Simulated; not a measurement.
**Molecular dynamics of SiH4SF2 (part 1 of 3)**

SiH4SF2, computed with RHF/def2-SVP.

It belongs to a series of runs on one base structure; here: dynamics from the highest image of the converged band. Figures and captions count atoms from 1; the log counts them from 0 in places.

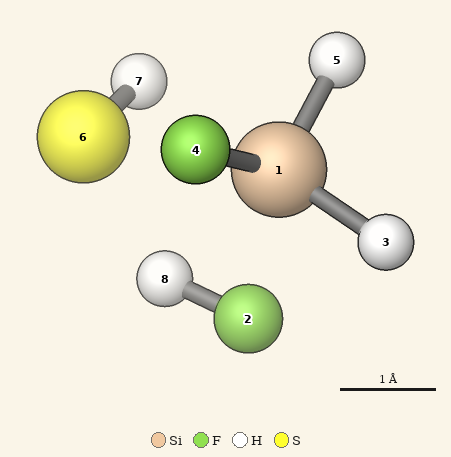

**Figure 1.** The input geometry (ball-and-stick view, seen at a tilt; atoms are numbered from 1 in the order of the input). Bond lengths as drawn: F–H 1.06 Å, F–Si 1.60 Å, H–S 1.34 Å and H–Si 1.47 Å.

### Input file
```yaml
crystal:
  periodic: [false, false, false]
  atoms:
    - { symbol: Si, position_ang: [-0.219886, 0.123705, -0.120096] }
    - { symbol: F, position_ang: [-0.116964, -0.577042, 1.650497] }
    - { symbol: H, position_ang: [1.235999, -0.071658, -0.132974] }
    - { symbol: F, position_ang: [-0.290892, 1.718071, -0.285626] }
    - { symbol: H, position_ang: [-0.735594, -0.751714, -1.177502] }
    - { symbol: S, position_ang: [-2.477631, 0.203478, 0.886766] }
    - { symbol: H, position_ang: [-2.896321, -0.983387, 0.432613] }
    - { symbol: H, position_ang: [-1.150211, -0.408251, 1.804321] }
basis:
  gaussian: { orbitals: def2-SVP }
hamiltonian:
  xc: hf
md:
  timestep: 0.5
  n_steps: 200
  ensemble: nve
  temperature: 100.0
  initial_velocities: maxwell_boltzmann
  seed: 6367
```

Run on 1 thread of Intel Xeon (Granite Rapids), 32 GiB of memory available, shared host.

Launch command:
```bash
dft run input.yaml --threads 1 --pin off --max-ram 2048MiB --backend cpu --events-out ev --progress --plain --runs-dir out
```

### Log
```
Engine: dft, x86_64-unknown-linux-gnu
Functional definition: HF
  exchange = exact_x
  correlation = 0
842 factors; integrals over basis functions are off by at most 4.5e-4 eV
mean field evaluation 1: about -24142.5451 eV, gradient 3.2e1 eV
mean field evaluation 2: about -24142.5720 eV, gradient 3.2e1 eV
mean field evaluation 4: about -24144.7485 eV, gradient 2.4e0 eV
mean field evaluation 8: about -24144.7743 eV, gradient 1.2e-4 eV
mean field -24144.77426575 eV, -887.3040883505 hartree, gradient 2.2e-5 eV, S^2 0.000000; 0 other end points of the search recorded, 0 dependent functions left out
the calculation of the forces begins
reference -24144.77426575 eV, -887.3040883505 hartree; 26, 26 occupied and 58, 58 virtual orbitals, 842 factors
md step     0: t =     0.00 fs  T =   100.0 K  F+E_penalty+E_count = -24144.77426575 eV  E_kin = 0.077556 eV  conserved = -24144.69670975 eV  (33 SCF iters)
these checks for a lower state are left out or cut short: starts, cluster_reference, orbital_swaps, neighbouring_geometries, increment
842 factors; integrals over basis functions are off by at most 4.5e-4 eV
mean field evaluation 16: about -24144.7734 eV, gradient 2.1e-3 eV
mean field -24144.77338656 eV, -887.3040560410 hartree, gradient 2.1e-5 eV, S^2 0.000000; 0 other end points of the search recorded, 0 dependent functions left out
the calculation of the forces begins
reference -24144.77338656 eV, -887.3040560410 hartree; 26, 26 occupied and 58, 58 virtual orbitals, 842 factors
md step     1: t =     0.50 fs  T =    98.9 K  F+E_penalty+E_count = -24144.77338656 eV  E_kin = 0.076686 eV  conserved = -24144.69670009 eV  (35 SCF iters)
[... from here on the SCF iterations and repeated set-up lines of each step are left out, up to the last step ...]
md step     2: t =     1.00 fs  T =    96.1 K  F+E_penalty+E_count = -24144.77122920 eV  E_kin = 0.074550 eV  conserved = -24144.69667878 eV  (36 SCF iters)
md step     3: t =     1.50 fs  T =    92.2 K  F+E_penalty+E_count = -24144.76813174 eV  E_kin = 0.071481 eV  conserved = -24144.69665107 eV  (36 SCF iters)
md step     4: t =     2.00 fs  T =    87.6 K  F+E_penalty+E_count = -24144.76453530 eV  E_kin = 0.067912 eV  conserved = -24144.69662294 eV  (26 SCF iters)
md step     5: t =     2.50 fs  T =    82.9 K  F+E_penalty+E_count = -24144.76088832 eV  E_kin = 0.064288 eV  conserved = -24144.69659999 eV  (27 SCF iters)
md step     6: t =     3.00 fs  T =    78.6 K  F+E_penalty+E_count = -24144.75755584 eV  E_kin = 0.060969 eV  conserved = -24144.69658651 eV  (26 SCF iters)
md step     7: t =     3.50 fs  T =    75.0 K  F+E_penalty+E_count = -24144.75475219 eV  E_kin = 0.058168 eV  conserved = -24144.69658438 eV  (26 SCF iters)
md step     8: t =     4.00 fs  T =    72.1 K  F+E_penalty+E_count = -24144.75251143 eV  E_kin = 0.055919 eV  conserved = -24144.69659279 eV  (26 SCF iters)
md step     9: t =     4.50 fs  T =    69.7 K  F+E_penalty+E_count = -24144.75070049 eV  E_kin = 0.054092 eV  conserved = -24144.69660846 eV  (26 SCF iters)
md step    10: t =     5.00 fs  T =    67.6 K  F+E_penalty+E_count = -24144.74907154 eV  E_kin = 0.052445 eV  conserved = -24144.69662635 eV  (26 SCF iters)
md step    11: t =     5.50 fs  T =    65.4 K  F+E_penalty+E_count = -24144.74734223 eV  E_kin = 0.050701 eV  conserved = -24144.69664091 eV  (26 SCF iters)
md step    12: t =     6.00 fs  T =    62.7 K  F+E_penalty+E_count = -24144.74528414 eV  E_kin = 0.048637 eV  conserved = -24144.69664716 eV  (26 SCF iters)
md step    13: t =     6.50 fs  T =    59.5 K  F+E_penalty+E_count = -24144.74279878 eV  E_kin = 0.046156 eV  conserved = -24144.69664272 eV  (27 SCF iters)
md step    14: t =     7.00 fs  T =    55.9 K  F+E_penalty+E_count = -24144.73995684 eV  E_kin = 0.043329 eV  conserved = -24144.69662796 eV  (27 SCF iters)
md step    15: t =     7.50 fs  T =    52.1 K  F+E_penalty+E_count = -24144.73698997 eV  E_kin = 0.040383 eV  conserved = -24144.69660666 eV  (26 SCF iters)
md step    16: t =     8.00 fs  T =    48.5 K  F+E_penalty+E_count = -24144.73423205 eV  E_kin = 0.037647 eV  conserved = -24144.69658472 eV  (24 SCF iters)
md step    17: t =     8.50 fs  T =    45.7 K  F+E_penalty+E_count = -24144.73202677 eV  E_kin = 0.035458 eV  conserved = -24144.69656845 eV  (24 SCF iters)
md step    18: t =     9.00 fs  T =    43.9 K  F+E_penalty+E_count = -24144.73062948 eV  E_kin = 0.034067 eV  conserved = -24144.69656242 eV  (24 SCF iters)
md step    19: t =     9.50 fs  T =    43.3 K  F+E_penalty+E_count = -24144.73013543 eV  E_kin = 0.033567 eV  conserved = -24144.69656803 eV  (24 SCF iters)
md step    20: t =    10.00 fs  T =    43.7 K  F+E_penalty+E_count = -24144.73045757 eV  E_kin = 0.033874 eV  conserved = -24144.69658315 eV  (24 SCF iters)
md step    21: t =    10.50 fs  T =    44.8 K  F+E_penalty+E_count = -24144.73135881 eV  E_kin = 0.034756 eV  conserved = -24144.69660311 eV  (24 SCF iters)
md step    22: t =    11.00 fs  T =    46.3 K  F+E_penalty+E_count = -24144.73252444 eV  E_kin = 0.035902 eV  conserved = -24144.69662242 eV  (26 SCF iters)
md step    23: t =    11.50 fs  T =    47.7 K  F+E_penalty+E_count = -24144.73364769 eV  E_kin = 0.037011 eV  conserved = -24144.69663659 eV  (26 SCF iters)
md step    24: t =    12.00 fs  T =    48.8 K  F+E_penalty+E_count = -24144.73450097 eV  E_kin = 0.037858 eV  conserved = -24144.69664327 eV  (34 SCF iters)
md step    25: t =    12.50 fs  T =    49.4 K  F+E_penalty+E_count = -24144.73497423 eV  E_kin = 0.038332 eV  conserved = -24144.69664227 eV  (26 SCF iters)
md step    26: t =    13.00 fs  T =    49.6 K  F+E_penalty+E_count = -24144.73507705 eV  E_kin = 0.038441 eV  conserved = -24144.69663594 eV  (26 SCF iters)
md step    27: t =    13.50 fs  T =    49.4 K  F+E_penalty+E_count = -24144.73490780 eV  E_kin = 0.038281 eV  conserved = -24144.69662697 eV  (26 SCF iters)
md step    28: t =    14.00 fs  T =    49.0 K  F+E_penalty+E_count = -24144.73460793 eV  E_kin = 0.037989 eV  conserved = -24144.69661856 eV  (26 SCF iters)
md step    29: t =    14.50 fs  T =    48.6 K  F+E_penalty+E_count = -24144.73431118 eV  E_kin = 0.037698 eV  conserved = -24144.69661325 eV  (26 SCF iters)
md step    30: t =    15.00 fs  T =    48.3 K  F+E_penalty+E_count = -24144.73410231 eV  E_kin = 0.037490 eV  conserved = -24144.69661270 eV  (28 SCF iters)
md step    31: t =    15.50 fs  T =    48.2 K  F+E_penalty+E_count = -24144.73399157 eV  E_kin = 0.037374 eV  conserved = -24144.69661717 eV  (27 SCF iters)
md step    32: t =    16.00 fs  T =    48.1 K  F+E_penalty+E_count = -24144.73391054 eV  E_kin = 0.037285 eV  conserved = -24144.69662534 eV  (27 SCF iters)
md step    33: t =    16.50 fs  T =    47.8 K  F+E_penalty+E_count = -24144.73373054 eV  E_kin = 0.037095 eV  conserved = -24144.69663509 eV  (27 SCF iters)
md step    34: t =    17.00 fs  T =    47.3 K  F+E_penalty+E_count = -24144.73329916 eV  E_kin = 0.036656 eV  conserved = -24144.69664341 eV  (27 SCF iters)
md step    35: t =    17.50 fs  T =    46.2 K  F+E_penalty+E_count = -24144.73248917 eV  E_kin = 0.035842 eV  conserved = -24144.69664682 eV  (27 SCF iters)
md step    36: t =    18.00 fs  T =    44.6 K  F+E_penalty+E_count = -24144.73124894 eV  E_kin = 0.034606 eV  conserved = -24144.69664330 eV  (27 SCF iters)
md step    37: t =    18.50 fs  T =    42.6 K  F+E_penalty+E_count = -24144.72963605 eV  E_kin = 0.033004 eV  conserved = -24144.69663232 eV  (27 SCF iters)
md step    38: t =    19.00 fs  T =    40.2 K  F+E_penalty+E_count = -24144.72782336 eV  E_kin = 0.031208 eV  conserved = -24144.69661583 eV  (27 SCF iters)
md step    39: t =    19.50 fs  T =    38.0 K  F+E_penalty+E_count = -24144.72606829 eV  E_kin = 0.029471 eV  conserved = -24144.69659774 eV  (27 SCF iters)
md step    40: t =    20.00 fs  T =    36.2 K  F+E_penalty+E_count = -24144.72465170 eV  E_kin = 0.028069 eV  conserved = -24144.69658288 eV  (27 SCF iters)
md step    41: t =    20.50 fs  T =    35.1 K  F+E_penalty+E_count = -24144.72380412 eV  E_kin = 0.027229 eV  conserved = -24144.69657490 eV  (27 SCF iters)
md step    42: t =    21.00 fs  T =    34.9 K  F+E_penalty+E_count = -24144.72364732 eV  E_kin = 0.027072 eV  conserved = -24144.69657533 eV  (27 SCF iters)
md step    43: t =    21.50 fs  T =    35.6 K  F+E_penalty+E_count = -24144.72417205 eV  E_kin = 0.027590 eV  conserved = -24144.69658250 eV  (27 SCF iters)
md step    44: t =    22.00 fs  T =    37.0 K  F+E_penalty+E_count = -24144.72526363 eV  E_kin = 0.028671 eV  conserved = -24144.69659268 eV  (27 SCF iters)
md step    45: t =    22.50 fs  T =    38.9 K  F+E_penalty+E_count = -24144.72676303 eV  E_kin = 0.030162 eV  conserved = -24144.69660057 eV  (35 SCF iters)
md step    46: t =    23.00 fs  T =    41.2 K  F+E_penalty+E_count = -24144.72854450 eV  E_kin = 0.031942 eV  conserved = -24144.69660225 eV  (35 SCF iters)
md step    47: t =    23.50 fs  T =    43.8 K  F+E_penalty+E_count = -24144.73057854 eV  E_kin = 0.033983 eV  conserved = -24144.69659572 eV  (36 SCF iters)
md step    48: t =    24.00 fs  T =    46.9 K  F+E_penalty+E_count = -24144.73296444 eV  E_kin = 0.036383 eV  conserved = -24144.69658135 eV  (35 SCF iters)
md step    49: t =    24.50 fs  T =    50.8 K  F+E_penalty+E_count = -24144.73592547 eV  E_kin = 0.039364 eV  conserved = -24144.69656109 eV  (34 SCF iters)
md step    50: t =    25.00 fs  T =    55.8 K  F+E_penalty+E_count = -24144.73977658 eV  E_kin = 0.043238 eV  conserved = -24144.69653821 eV  (34 SCF iters)
md step    51: t =    25.50 fs  T =    62.4 K  F+E_penalty+E_count = -24144.74487778 eV  E_kin = 0.048363 eV  conserved = -24144.69651470 eV  (34 SCF iters)
md step    52: t =    26.00 fs  T =    71.1 K  F+E_penalty+E_count = -24144.75159714 eV  E_kin = 0.055105 eV  conserved = -24144.69649236 eV  (34 SCF iters)
md step    53: t =    26.50 fs  T =    82.3 K  F+E_penalty+E_count = -24144.76029153 eV  E_kin = 0.063821 eV  conserved = -24144.69647014 eV  (35 SCF iters)
md step    54: t =    27.00 fs  T =    96.5 K  F+E_penalty+E_count = -24144.77132132 eV  E_kin = 0.074876 eV  conserved = -24144.69644580 eV  (34 SCF iters)
md step    55: t =    27.50 fs  T =   114.3 K  F+E_penalty+E_count = -24144.78509253 eV  E_kin = 0.088677 eV  conserved = -24144.69641537 eV  (34 SCF iters)
md step    56: t =    28.00 fs  T =   136.3 K  F+E_penalty+E_count = -24144.80211969 eV  E_kin = 0.105743 eV  conserved = -24144.69637626 eV  (34 SCF iters)
md step    57: t =    28.50 fs  T =   163.4 K  F+E_penalty+E_count = -24144.82307870 eV  E_kin = 0.126749 eV  conserved = -24144.69632924 eV  (34 SCF iters)
md step    58: t =    29.00 fs  T =   196.7 K  F+E_penalty+E_count = -24144.84881058 eV  E_kin = 0.152527 eV  conserved = -24144.69628373 eV  (34 SCF iters)
md step    59: t =    29.50 fs  T =   237.2 K  F+E_penalty+E_count = -24144.88021045 eV  E_kin = 0.183950 eV  conserved = -24144.69626086 eV  (35 SCF iters)
md step    60: t =    30.00 fs  T =   285.8 K  F+E_penalty+E_count = -24144.91793925 eV  E_kin = 0.221643 eV  conserved = -24144.69629659 eV  (34 SCF iters)
md step    61: t =    30.50 fs  T =   342.3 K  F+E_penalty+E_count = -24144.96192196 eV  E_kin = 0.265482 eV  conserved = -24144.69643955 eV  (33 SCF iters)
md step    62: t =    31.00 fs  T =   404.8 K  F+E_penalty+E_count = -24145.01069333 eV  E_kin = 0.313964 eV  conserved = -24144.69672978 eV  (33 SCF iters)
md step    63: t =    31.50 fs  T =   469.0 K  F+E_penalty+E_count = -24145.06087690 eV  E_kin = 0.363715 eV  conserved = -24144.69716172 eV  (32 SCF iters)
md step    64: t =    32.00 fs  T =   528.3 K  F+E_penalty+E_count = -24145.10734516 eV  E_kin = 0.409710 eV  conserved = -24144.69763500 eV  (34 SCF iters)
md step    65: t =    32.50 fs  T =   576.1 K  F+E_penalty+E_count = -24145.14474390 eV  E_kin = 0.446814 eV  conserved = -24144.69792961 eV  (34 SCF iters)
md step    66: t =    33.00 fs  T =   609.7 K  F+E_penalty+E_count = -24145.17064296 eV  E_kin = 0.472868 eV  conserved = -24144.69777457 eV  (34 SCF iters)
md step    67: t =    33.50 fs  T =   634.6 K  F+E_penalty+E_count = -24145.18923038 eV  E_kin = 0.492185 eV  conserved = -24144.69704496 eV  (35 SCF iters)
md step    68: t =    34.00 fs  T =   666.2 K  F+E_penalty+E_count = -24145.21268988 eV  E_kin = 0.516696 eV  conserved = -24144.69599395 eV  (35 SCF iters)
md step    69: t =    34.50 fs  T =   724.5 K  F+E_penalty+E_count = -24145.25714956 eV  E_kin = 0.561901 eV  conserved = -24144.69524818 eV  (34 SCF iters)
md step    70: t =    35.00 fs  T =   822.9 K  F+E_penalty+E_count = -24145.33360197 eV  E_kin = 0.638212 eV  conserved = -24144.69538993 eV  (35 SCF iters)
md step    71: t =    35.50 fs  T =   958.4 K  F+E_penalty+E_count = -24145.43977532 eV  E_kin = 0.743333 eV  conserved = -24144.69644252 eV  (35 SCF iters)
md step    72: t =    36.00 fs  T =  1111.6 K  F+E_penalty+E_count = -24145.55996423 eV  E_kin = 0.862128 eV  conserved = -24144.69783613 eV  (35 SCF iters)
md step    73: t =    36.50 fs  T =  1256.3 K  F+E_penalty+E_count = -24145.67323958 eV  E_kin = 0.974348 eV  conserved = -24144.69889147 eV  (35 SCF iters)
md step    74: t =    37.00 fs  T =  1372.1 K  F+E_penalty+E_count = -24145.76339520 eV  E_kin = 1.064126 eV  conserved = -24144.69926958 eV  (35 SCF iters)
md step    75: t =    37.50 fs  T =  1450.8 K  F+E_penalty+E_count = -24145.82420884 eV  E_kin = 1.125178 eV  conserved = -24144.69903043 eV  (34 SCF iters)
md step    76: t =    38.00 fs  T =  1496.3 K  F+E_penalty+E_count = -24145.85889476 eV  E_kin = 1.160463 eV  conserved = -24144.69843220 eV  (34 SCF iters)
md step    77: t =    38.50 fs  T =  1519.8 K  F+E_penalty+E_count = -24145.87643092 eV  E_kin = 1.178696 eV  conserved = -24144.69773447 eV  (34 SCF iters)
md step    78: t =    39.00 fs  T =  1535.1 K  F+E_penalty+E_count = -24145.88764071 eV  E_kin = 1.190530 eV  conserved = -24144.69711084 eV  (34 SCF iters)
md step    79: t =    39.50 fs  T =  1554.7 K  F+E_penalty+E_count = -24145.90243997 eV  E_kin = 1.205795 eV  conserved = -24144.69664488 eV  (34 SCF iters)
md step    80: t =    40.00 fs  T =  1588.6 K  F+E_penalty+E_count = -24145.92841281 eV  E_kin = 1.232054 eV  conserved = -24144.69635893 eV  (34 SCF iters)
md step    81: t =    40.50 fs  T =  1642.8 K  F+E_penalty+E_count = -24145.97033673 eV  E_kin = 1.274091 eV  conserved = -24144.69624570 eV  (34 SCF iters)
md step    82: t =    41.00 fs  T =  1719.9 K  F+E_penalty+E_count = -24146.03020133 eV  E_kin = 1.333911 eV  conserved = -24144.69629005 eV  (34 SCF iters)
md step    83: t =    41.50 fs  T =  1819.2 K  F+E_penalty+E_count = -24146.10738328 eV  E_kin = 1.410901 eV  conserved = -24144.69648204 eV  (34 SCF iters)
md step    84: t =    42.00 fs  T =  1936.6 K  F+E_penalty+E_count = -24146.19878617 eV  E_kin = 1.501967 eV  conserved = -24144.69681898 eV  (34 SCF iters)
md step    85: t =    42.50 fs  T =  2065.1 K  F+E_penalty+E_count = -24146.29890737 eV  E_kin = 1.601609 eV  conserved = -24144.69729833 eV  (34 SCF iters)
md step    86: t =    43.00 fs  T =  2194.6 K  F+E_penalty+E_count = -24146.39996204 eV  E_kin = 1.702040 eV  conserved = -24144.69792158 eV  (34 SCF iters)
md step    87: t =    43.50 fs  T =  2312.7 K  F+E_penalty+E_count = -24146.49219575 eV  E_kin = 1.793613 eV  conserved = -24144.69858292 eV  (34 SCF iters)
md step    88: t =    44.00 fs  T =  2405.9 K  F+E_penalty+E_count = -24146.56510328 eV  E_kin = 1.865936 eV  conserved = -24144.69916721 eV  (34 SCF iters)
md step    89: t =    44.50 fs  T =  2462.8 K  F+E_penalty+E_count = -24146.60951943 eV  E_kin = 1.910060 eV  conserved = -24144.69945947 eV  (33 SCF iters)
md step    90: t =    45.00 fs  T =  2477.8 K  F+E_penalty+E_count = -24146.62090261 eV  E_kin = 1.921676 eV  conserved = -24144.69922695 eV  (31 SCF iters)
```

Run time: the run behind this (8 atoms in its input) took 2.6 min on one thread of Intel Xeon 6975P-C (Granite Rapids). The machine was shared, so the time is rough. The program was a development build.
